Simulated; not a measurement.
A series of calculations on C$_{2}$H$_{6}$BCl

Part 1: Relaxation

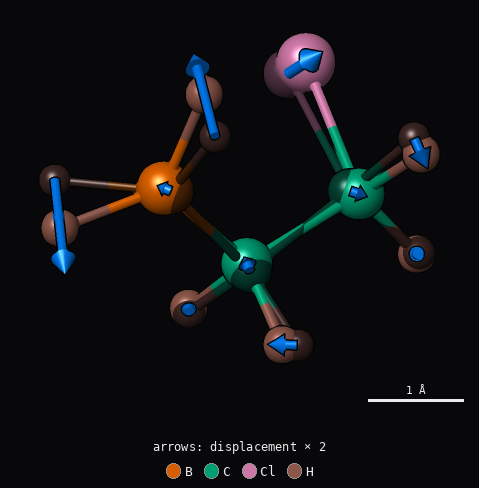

This is a relaxation of C2H6BCl. The starting structure is drawn faded, the final one solid; blue arrows show the displacements, 2 times their true length. The two geometries are superimposed by the best rigid fit.

The picture is a ball-and-stick view, seen from a free direction.

The run was meant to prepare an end point of a later path (torsion) calculation, from a guessed geometry; whether the relaxed structure still is that end point isn't judged here.

Method: RKS PBE0/def2-SVP. Settings: no spin polarisation; force threshold 0.015 eV/Å; at most 40 steps.

Q: Atoms of which element are displaced furthest, and by how much?

A: Hydrogen: up to 0.66 Å, against 0.30 Å for chlorine.

Q: What happened in the run?

A: An H atom moves most after the best rigid fit: 0.66 Å. Largest moves by element: H 0.66 Å, Cl 0.30 Å, C 0.10 Å, B 0.08 Å. Some distances before and after: C–H 1.168 → 1.099 Å, C–Cl 1.835 → 1.795 Å, C–H 1.137 → 1.099 Å, C–H 1.079 → 1.114 Å. Among the angles between lasting bonds that change: B–C–H 109.3° → 102.7°, B–C–C 110.9° → 116.9°, H–C–H 110.0° → 104.2°. Among other motions, groups turn about B–C by about 40°. The energy falls by 0.309 eV in 12 accepted moves (16 points after the start). The largest force component goes from 2.1 to 0.011 eV/Å. The line search rejected the trial steps at points 7, 8, 10, 13 of the run, counted from 0.

Part 2: Relaxation

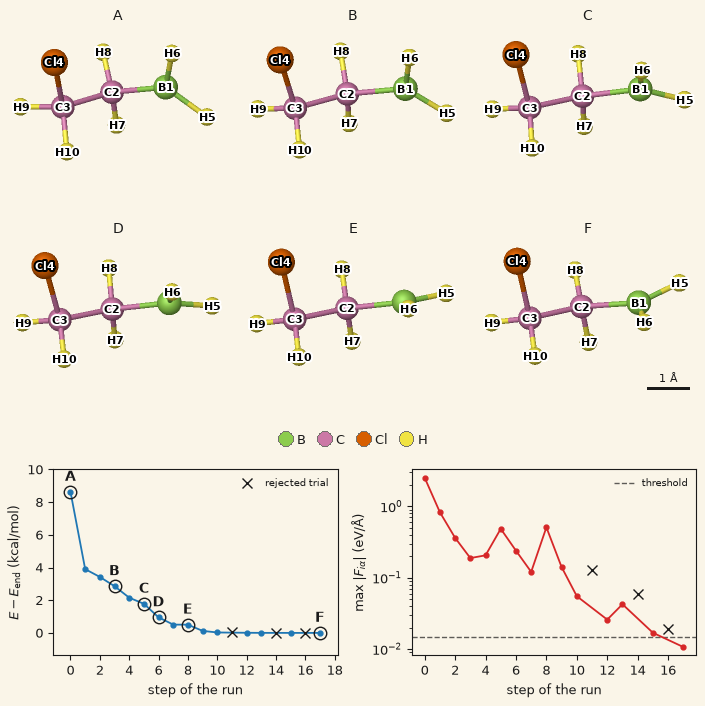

Frames of a relaxation of C₂H₆BCl, marked on the history of the run. A ball-and-stick model, seen from a free direction.

The run was meant to prepare an end point of a later path (torsion) calculation, from a guessed geometry; whether the relaxed structure still is that end point isn't judged here.

Method: RKS PBE0/def2-SVP. (no spin polarisation; force threshold 0.015 eV/Å; at most 40 steps)

Describe the path.

The atom that moves furthest after the best rigid fit is H6 (1.35 Å). By element the largest moves are H 1.35 Å, Cl 0.49 Å, B 0.09 Å, C 0.09 Å. Some distances before and after: C3–H9 1.168 → 1.099 Å, C3–Cl4 1.835 → 1.795 Å, C3–H10 1.137 → 1.099 Å, B1–C2 1.530 → 1.562 Å. Bond angles that change, for instance: B1–C2–H7 110.7° → 102.8°, B1–C2–C3 110.9° → 116.9°, H7–C2–H8 110.0° → 104.2°. Among other motions, groups turn about B1–C2 by about 80°. After 14 accepted moves (17 points after the start) the energy has fallen by 8.63 kcal/mol. Largest force component: 2.5 eV/Å at the start, 0.011 eV/Å at the end. The line search rejected the trial steps at points 11, 14, 16 of the run, counted from 0. Cost: 42 s on 1 thread of Intel(R) Xeon(R) Platinum 8559C (Emerald Rapids), with other jobs on the host, peak memory 0.2 GiB. From step 0 to 3: Cl4 moves most (0.27 Å), energy −5.77 kcal/mol. From step 3 to 5: H5 moves most (0.39 Å), energy −1.08 kcal/mol. From step 5 to 6: H6 moves most (0.20 Å), energy −0.83 kcal/mol. From step 6 to 8: H6 moves most (0.38 Å), energy −0.45 kcal/mol. From step 8 to 17: H6 moves most (0.30 Å), energy −0.50 kcal/mol.

Part 3: Path

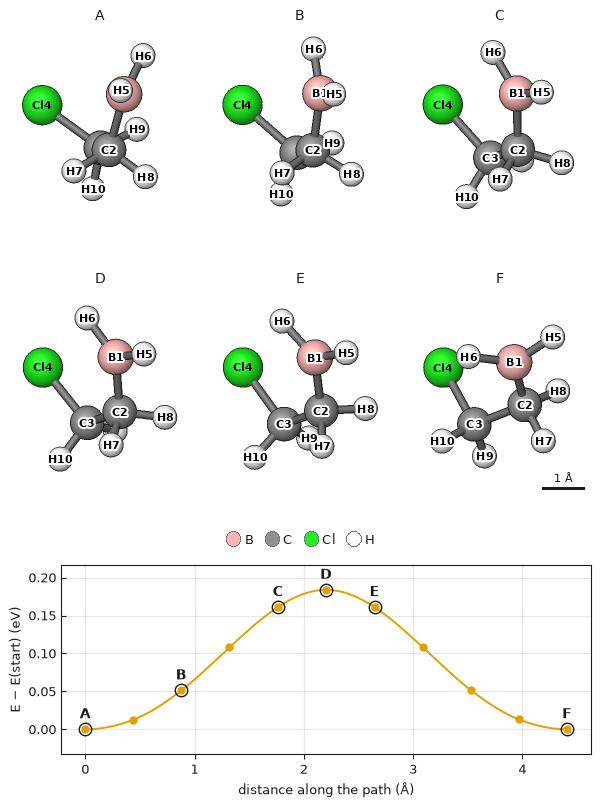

A nudged-elastic-band calculation for C2H6BCl. Images are numbered from 0 (start) to 10 (end). Frames A to F are images 0, 2, 4, 5, 6, 10. Style: ball-and-stick. Shown from a free direction.

All numbers below come from RKS PBE0/def2-SVP.

Input file:
```yaml
crystal:
  periodic: [false, false, false]
  atoms:
    - { symbol: B, position_ang: [-1.203782, 0.754963, -0.294273] }
    - { symbol: C, position_ang: [-0.304813, -0.50859, -0.111286] }
    - { symbol: C, position_ang: [1.105911, -0.27925, 0.386197] }
    - { symbol: Cl, position_ang: [2.04863, 0.666761, -0.813503] }
    - { symbol: H, position_ang: [-2.232437, 0.678714, -0.926365] }
    - { symbol: H, position_ang: [-0.935184, 1.796862, 0.259255] }
    - { symbol: H, position_ang: [-0.307328, -1.147394, -1.010446] }
    - { symbol: H, position_ang: [-0.867564, -1.101166, 0.646121] }
    - { symbol: H, position_ang: [1.117919, 0.301217, 1.319338] }
    - { symbol: H, position_ang: [1.661848, -1.213217, 0.547762] }
basis:
  gaussian: { orbitals: def2-SVP }
hamiltonian:
  xc: pbe0
neb:
  order_check: false
  images: 9
  f_tol: 0.05
  max_iterations: 60
  initial_path: idpp
  final_atoms:
    - { symbol: B, position_ang: [-1.13305309, 0.68587974, -0.59393569] }
    - { symbol: C, position_ang: [-0.37031308, -0.44540286, 0.1664735] }
    - { symbol: C, position_ang: [1.13325864, -0.30685829, 0.26944828] }
    - { symbol: Cl, position_ang: [1.56474516, 1.14426012, 1.2346861] }
    - { symbol: H, position_ang: [-2.3348644, 0.77823377, -0.49121314] }
    - { symbol: H, position_ang: [-0.55318367, 1.42560503, -1.35607598] }
    - { symbol: H, position_ang: [-0.61419072, -1.35315732, -0.43140964] }
    - { symbol: H, position_ang: [-0.81720949, -0.64503444, 1.15511924] }
    - { symbol: H, position_ang: [1.61122212, -1.16166498, 0.7676887] }
    - { symbol: H, position_ang: [1.59678854, -0.17296077, -0.71798138] }
```

Run as
```bash
dft run input.yaml --threads 1 --pin off --max-ram 2048MiB --backend cpu --events-out ev --progress --plain --runs-dir out
```

> What happens along the path, and what is the barrier?

The barrier is about 0.184 eV in both directions, with image 5 at the top; the ends have the same energy. The motion is a rotation about the C2–C3 bond by about 120°, with a turn of about 40° about B1–C2. No bond forms or breaks between the ends. Bond angles that change up to the highest image, for instance: B1–C2–H7 111.8° → 104.4°, B1–C2–C3 116.9° → 123.8°. The band converged in 8 iterations. The largest component of the band force went from 1.4 to 0.044 eV/Å. The climbing image converged on the top of the path. Its vibrational analysis gives 2 imaginary modes over 30i cm⁻¹, so it isn't confirmed as a transition state.

The run took 2.9 min on 1 thread of Intel(R) Xeon(R) Platinum 8559C (Emerald Rapids), on a shared host, peak memory 0.27 GiB.
